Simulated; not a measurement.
# Bands of 1T-PtS₂ 5 layers along high-symmetry lines in an electric field

1T-PtS₂ 5 layers, a = 3.574 Å in the plane. Computed with PBE (a plane-wave cutoff of 420 eV and 18 × 18 × 1 k-points). The field stands at right angles to the layer. Each panel has its zero at its own valence-band top.

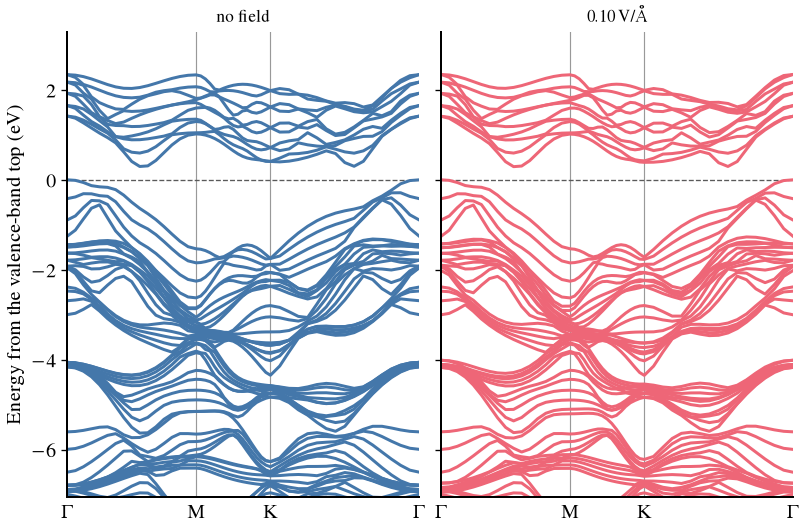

| field | gap on the path (eV) | smallest vertical gap (eV) | valence top | conduction bottom |
| --- | --- | --- | --- | --- |
| no field | 0.30 | 0.91 | Γ | between M and Γ (about 44 % of the way from M) |
| 0.10 V/Å | 0.29 | 0.90 | Γ | between M and Γ (about 44 % of the way from M) |

The gap on this path changes by less than 0.01 eV. Spin–orbit coupling is left out.

Measured cost of the runs behind these results (PBE-D3(BJ), PtS2, 15 atoms, k-mesh 18×18×1, cutoff 420 eV), all on 4 threads of Intel Xeon Platinum 8175M at 2.50GHz (Skylake/Cascade Lake), shared host:

| run | wall time |
| --- | --- |
| SCF, bands and DOS | 2.4 min |
| SCF and bands (altered settings) | 2 min |
